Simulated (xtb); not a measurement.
# SiNH2ClF (SMILES [NH][SiH](F)Cl) at GFN2-xTB (ALPB acetone, surface grid extreme)

Wanted: a structure relaxation of SiNH2ClF. 

Program for the calculation: xtb 6.7.1.

### Step 1. The molecule

The species is SiNH2ClF (6 atoms), meant as a doublet with charge 0. SMILES: `[NH][SiH](F)Cl`. Geometry: optimised at GFN2-xTB. This is one conformer, not always the lowest. The run starts from this shape.

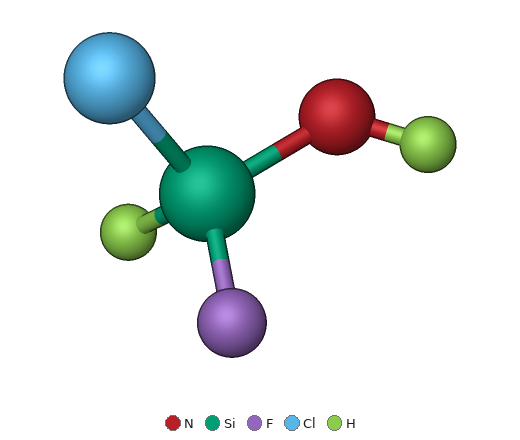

The structure, seen from a chosen angle (nitrogen red, silicon teal, fluorine purple, chlorine blue, hydrogen green).

### Step 2. A geometry optimisation at GFN2-xTB (ALPB acetone, surface grid extreme)

Input file .CHRG:

```
0
```

Input file .UHF:

```
1
```

Input file xtb.inp:

```
$gbsa
   gbsagrid=extreme
$end
```

Input file start.xyz:

```xyz
6

N     -0.99029     0.87617    -0.15859
Si     0.14974    -0.34044    -0.01866
F      1.68087     0.09390    -0.27979
Cl     0.09366    -1.05886     1.86722
H     -0.83358     1.83098    -0.43448
H     -0.10041    -1.40175    -0.97569
```

On the command line:

```bash
$ xtb start.xyz --alpb acetone -I xtb.inp --opt --gfn2 -P 1 > out.txt 2> xtb.err
```

Output:

```text
* xtb version 6.7.1
   ID    Z sym.   atoms
    1    7 N      1
    2   14 Si     2
    3    9 F      3
    4   17 Cl     4
    5    1 H      5, 6

           -------------------------------------------------
          |                Calculation Setup                |
           -------------------------------------------------

          program call               : xtb start.xyz --alpb acetone -I xtb.inp --opt --gfn2 -P 1
          coordinate file            : start.xyz
          omp threads                :                     1

           -------------------------------------------------
          |                 G F N 2 - x T B                 |
           -------------------------------------------------

      * Hamiltonian:
        H0-scaling (s, p, d)           1.850000    2.230000    2.230000
        zeta-weighting                 0.500000
      * Dispersion:
        s8                             2.700000
        a1                             0.520000
        a2                             5.000000
        s9                             5.000000
      * Repulsion:
        kExp                           1.500000    1.000000
        rExp                           1.000000
      * Coulomb:
        alpha                          2.000000
        third order                    shell-resolved
        anisotropic                    true
        a3                             3.000000
        a5                             4.000000
        cn-shift                       1.200000
        cn-exp                         4.000000
        max-rad                        5.000000

      * Solvation model:               ALPB
        Solvent                        acetone
        Parameter file                 internal GFN2-xTB/ALPB
        Dielectric constant                2.0700E+01
        Reference state                gsolv [1 M gas/solution]
        Free energy shift                  5.9241E-03 Eh       3.7175E+00 kcal/mol
        Temperature                        2.9815E+02 K
        Density                            7.9000E-01 kg/L
        Solvent mass                       5.8080E+01 g/mol
        Interaction kernel             P16
        Born radius scaling (c1)           1.8274E+00
        Born radii integrator          GBOBC
        Born offset                        0.0000E+00 a0       0.0000E+00 AA
        H-bond correction              true
        Ion screening                  false
        Surface tension                    1.0000E-05 Eh       1.5569E+01 dyn/cm
        Grid points                              5810 per atom

          ...................................................
          :                      SETUP                      :
          :.................................................:
          :  # basis functions                  30          :
          :  # atomic orbitals                  28          :
          :  # shells                           12          :
          :  # electrons                        25          :
          :  max. iterations                   250          :
          :  Hamiltonian                  GFN2-xTB          :
          :  restarted?                      false          :
          :  GBSA solvation                   true          :
          :  PC potential                    false          :
          :  electronic temp.          300.0000000     K    :
          :  accuracy                    1.0000000          :
          :  -> integral cutoff          0.2500000E+02      :
          :  -> integral neglect         0.1000000E-07      :
          :  -> SCF convergence          0.1000000E-05 Eh   :
          :  -> wf. convergence          0.1000000E-03 e    :
          :  Broyden damping             0.4000000          :
          :  net charge                          0          :
          :  unpaired electrons                  1          :
          ...................................................

 iter      E             dE          RMSdq      gap      omega  full diag
   1    -15.0195433 -0.150195E+02  0.811E+00    6.34       0.0  T
   2    -15.0562188 -0.366754E-01  0.378E+00    6.91       1.0  T
   3    -15.0583270 -0.210824E-02  0.185E+00    6.88       1.0  T
[... 14 lines of this table left out ...]
  18    -15.0596717 -0.266752E-08  0.622E-04    6.93      65.7  T

   *** convergence criteria satisfied after 18 iterations ***

         #    Occupation            Energy/Eh            Energy/eV
      -------------------------------------------------------------
         1        2.0000           -1.0676698             -29.0528
       ...           ...                  ...                  ...
         7        2.0000           -0.5264409             -14.3252
         8        2.0000           -0.4838546             -13.1664
         9        2.0000           -0.4741358             -12.9019
[... 8 lines of this table left out ...]
        18                         -0.0054198              -0.1475
       ...                                ...                  ...
        28                          0.8691530              23.6509
      -------------------------------------------------------------
                  HL-Gap            0.2545362 Eh            6.9263 eV
             Fermi-level           -0.3630129 Eh           -9.8781 eV

[... 12 lines left out ...]
         :: total energy             -14.988686917147 Eh    ::
[... 45 lines left out ...]
          :   energy convergence         0.5000000E-05 Eh   :
          :   grad. convergence          0.1000000E-02 Eh/α :
[... 26 lines left out ...]
 * total energy  :   -14.9886869 Eh     change       -0.5340670E-09 Eh
[... 16 lines left out ...]
 * total energy  :   -14.9887552 Eh     change       -0.6829847E-04 Eh
[... 16 lines left out ...]
 * total energy  :   -14.9887728 Eh     change       -0.1761483E-04 Eh
[... 16 lines left out ...]
 * total energy  :   -14.9887828 Eh     change       -0.9993879E-05 Eh
[... 16 lines left out ...]
 * total energy  :   -14.9887908 Eh     change       -0.8009532E-05 Eh
[... 16 lines left out ...]
 * total energy  :   -14.9887952 Eh     change       -0.4381186E-05 Eh
[... 16 lines left out ...]
 * total energy  :   -14.9888033 Eh     change       -0.8069406E-05 Eh
[... 16 lines left out ...]
 * total energy  :   -14.9888058 Eh     change       -0.2528016E-05 Eh
[... 4 lines left out ...]
   *** GEOMETRY OPTIMIZATION CONVERGED AFTER 8 ITERATIONS ***
[... 2 lines left out ...]
 total energy gain   :        -0.0001189 Eh       -0.0746 kcal/mol
[... 15 lines left out ...]
 final structure:
[... 29 lines left out ...]
          |                Final Singlepoint                |
[... 18 lines left out ...]
          :  -> SCF convergence          0.1000000E-05 Eh   :
          :  -> wf. convergence          0.1000000E-03 e    :
[... 10 lines left out ...]
   *** convergence criteria satisfied after 3 iterations ***
[... 16 lines left out ...]
 SCC (total)                   0 d,  0 h,  0 min,  0.003 sec
 SCC setup                      ...        0 min,  0.001 sec ( 21.171%)
 Dispersion                     ...        0 min,  0.000 sec (  0.423%)
 classical contributions        ...        0 min,  0.000 sec (  0.174%)
 integral evaluation            ...        0 min,  0.001 sec ( 20.584%)
 iterations                     ...        0 min,  0.001 sec ( 18.609%)
 molecular gradient             ...        0 min,  0.001 sec ( 36.116%)
 printout                       ...        0 min,  0.000 sec (  2.614%)

         :::::::::::::::::::::::::::::::::::::::::::::::::::::
         ::                     SUMMARY                     ::
         :::::::::::::::::::::::::::::::::::::::::::::::::::::
         :: total energy             -14.988805813360 Eh    ::
         :: total w/o Gsasa/hb       -14.984055586435 Eh    ::
         :: gradient norm              0.000700761296 Eh/a0 ::
         :: HOMO-LUMO gap              6.886224064776 eV    ::
         ::.................................................::
         :: SCC energy               -15.059080226675 Eh    ::
         :: -> isotropic ES            0.041371133509 Eh    ::
         :: -> anisotropic ES         -0.001774210555 Eh    ::
         :: -> anisotropic XC          0.003321048879 Eh    ::
         :: -> dispersion             -0.003352026438 Eh    ::
         :: -> Gsolv                  -0.006917629157 Eh    ::
         ::    -> Gelec               -0.002167402232 Eh    ::
         ::    -> Gsasa               -0.008865530787 Eh    ::
         ::    -> Ghb                 -0.001808837402 Eh    ::
         ::    -> Gshift               0.005924141264 Eh    ::
         :: repulsion energy           0.070274413315 Eh    ::
         :: add. restraining           0.000000000000 Eh    ::
         :: total charge              -0.000000000000 e     ::
         :::::::::::::::::::::::::::::::::::::::::::::::::::::

           -------------------------------------------------
          |                Property Printout                |
           -------------------------------------------------

    * Orbital Energies and Occupations

         #    Occupation            Energy/Eh            Energy/eV
      -------------------------------------------------------------
         1        2.0000           -1.0662689             -29.0147
         2        2.0000           -0.8550848             -23.2680
         3        2.0000           -0.6924416             -18.8423
[... 20 lines of this table left out ...]
        24                          0.1333388               3.6283
       ...                                ...                  ...
        28                          0.8546750              23.2569
      -------------------------------------------------------------
                  HL-Gap            0.2530641 Eh            6.8862 eV
             Fermi-level           -0.3634312 Eh           -9.8895 eV

     #   Z          covCN         q      C6AA      α(0)
     1   7 N        1.682    -0.324    29.067     7.965
     2  14 Si       3.251     0.565   127.062    23.287
     3   9 F        0.705    -0.281    12.113     4.110
     4  17 Cl       0.804    -0.214   105.804    15.735
     5   1 H        0.861     0.238     0.933     1.513
     6   1 H        0.921     0.016     2.799     2.617

 Mol. C6AA /au·bohr⁶  :       1061.871485
 Mol. C8AA /au·bohr⁸  :      43130.458449
 Mol. α(0) /au        :         55.226546

Wiberg/Mayer (AO) data.
largest (>0.10) Wiberg bond orders for each atom

 ---------------------------------------------------------------------------
     #   Z sym  total        # sym  WBO       # sym  WBO       # sym  WBO
 ---------------------------------------------------------------------------
     1   7 N    2.525 --     2 Si   1.374     5 H    0.918     4 Cl   0.101
     2  14 Si   4.206 --     1 N    1.374     3 F    1.039     4 Cl   0.974
                             6 H    0.801
     3   9 F    1.158 --     2 Si   1.039
     4  17 Cl   1.146 --     2 Si   0.974     1 N    0.101
     5   1 H    0.942 --     1 N    0.918
     6   1 H    0.951 --     2 Si   0.801
 ---------------------------------------------------------------------------

Topologies differ in total number of bonds
Writing topology from bond orders to xtbtopo.mol

molecular dipole:
                 x           y           z       tot (Debye)
 q only:       -0.576       0.274      -0.794
   full:       -0.293       0.149      -0.596       1.731
molecular quadrupole (traceless):
                xx          xy          yy          xz          yz          zz
 q only:       -2.690      -0.672       4.187       0.763       1.553      -1.497
  q+dip:       -4.702      -1.170       5.744       1.260       1.587      -1.043
   full:       -5.138      -0.416       5.281       1.146       0.928      -0.143

           -------------------------------------------------
          |                Geometry Summary                 |
           -------------------------------------------------

      molecular mass/u    :       98.5594242
   center of mass at/Å    :        0.2568800      -0.3411913       0.5870124
  moments of inertia/u·Å² :        0.7532350E+02   0.1408691E+03   0.1971014E+03
rotational constants/cm⁻¹ :        0.2238031E+00   0.1196688E+00   0.8552771E-01

 * 4 selected distances

     #   Z          #   Z                                           value/Å
     1   7 N        2  14 Si                                      1.6703591
     2  14 Si       3   9 F                                       1.6194567
     2  14 Si       4  17 Cl                                      2.0238228 (max)
     2  14 Si       6   1 H                                       1.4534978 (min)

 * 4 distinct bonds (by element types)

   Z      Z             #   av. dist./Å        max./Å        min./Å
   1 H   14 Si          1     1.4534978     1.4534978     1.4534978
   7 N   14 Si          1     1.6703591     1.6703591     1.6703591
   9 F   14 Si          1     1.6194567     1.6194567     1.6194567
  14 Si  17 Cl          1     2.0238228     2.0238228     2.0238228

optimized geometry written to: xtbopt.xyz

           -------------------------------------------------
          | TOTAL ENERGY              -14.988805813360 Eh   |
          | GRADIENT NORM               0.000700761296 Eh/α |
          | HOMO-LUMO GAP               6.886224064776 eV   |
           -------------------------------------------------

------------------------------------------------------------------------
------------------------------------------------------------------------
 total:
 * wall-time:     0 d,  0 h,  0 min,  0.054 sec
 *  cpu-time:     0 d,  0 h,  0 min,  0.054 sec
 * ratio c/w:     1.000 speedup
 SCF:
 * wall-time:     0 d,  0 h,  0 min,  0.006 sec
 *  cpu-time:     0 d,  0 h,  0 min,  0.006 sec
 * ratio c/w:     0.999 speedup
 ANC optimizer:
 * wall-time:     0 d,  0 h,  0 min,  0.039 sec
 *  cpu-time:     0 d,  0 h,  0 min,  0.039 sec
 * ratio c/w:     1.000 speedup
```

Standard error:

```text
normal termination of xtb
```

It also wrote xtbopt.xyz:

```text
6
 energy: -14.988805813360 gnorm: 0.000700761296 xtb: 6.7.1
N           -0.97774074924994        0.90160079900983       -0.12846373102106
Si           0.14188609040388       -0.33154465818294       -0.00242022893498
F            1.68363256150085        0.08844367770928       -0.26560682411733
Cl           0.11311135055606       -1.10207676185338        1.86875865347199
H           -0.85492712312731        1.82904097218052       -0.50005642256485
H           -0.10597213008354       -1.38546402886332       -0.97220144683378
```

Run time: 0.079 s. Hardware: 1 thread of Intel Xeon at 2.70GHz, shared host.

The path in brief:

| step | energy from the first frame kept (eV) |
| --- | --- |
| 0 | 0.0000 |
| 1 | -0.0019 |
| 2 | -0.0023 |
| 3 | -0.0026 |
| 4 | -0.0028 |
| 5 | -0.0029 |
| 6 | -0.0032 |
| 7 | -0.0032 |

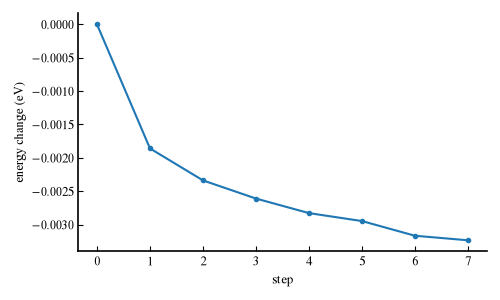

Energy along the run.

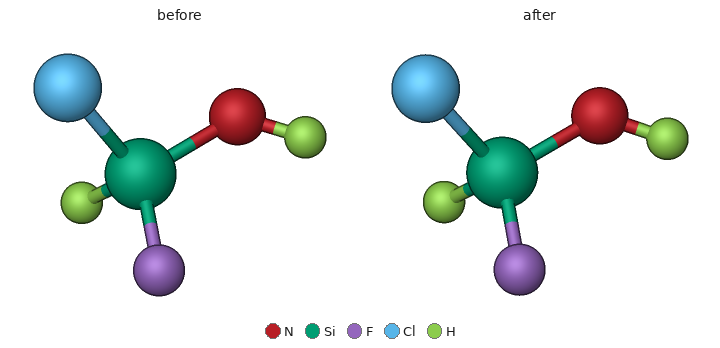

Before and after, at one scale.

After the run. Bond lengths: N1–Si2 1.670 Å, Si2–F3 1.619 Å, Si2–Cl4 2.024 Å, N1–H5 1.007 Å, Si2–H6 1.453 Å. Angles: N1–Si2–F3 115.7°, N1–Si2–Cl4 110.0°, F3–Si2–Cl4 105.2°, N1–Si2–H6 111.8°, F3–Si2–H6 104.0°, Cl4–Si2–H6 109.8°, Si2–N1–H5 128.8°.

### Step 3. Results

Level: GFN2-xTB (ALPB acetone, surface grid extreme).

| quantity | value |
| --- | --- |
| total energy at the end | -14.98881 Eh |
| dipole moment | 1.73 D |
| HOMO energy (partly filled) | -11.60 eV |
| LUMO energy | -4.71 eV |
| dispersion energy | -8.80 kJ/mol |
| solvent term in the energy | -18.2 kJ/mol |
| mean polarisability (D4 model) | 55.2 bohr³ |

**Reading.** At the final geometry: Bond lengths: N1–Si2 1.670 Å, Si2–F3 1.619 Å, Si2–Cl4 2.024 Å, N1–H5 1.007 Å, Si2–H6 1.453 Å. Angles: N1–Si2–F3 115.7°, N1–Si2–Cl4 110.0°, F3–Si2–Cl4 105.2°, N1–Si2–H6 111.8°, F3–Si2–H6 104.0°, Cl4–Si2–H6 109.8°, Si2–N1–H5 128.8°. The optimisation took 8 steps and changed the energy by -0.003 eV. Mulliken charges run from -0.32 on N1 to +0.57 on Si2.
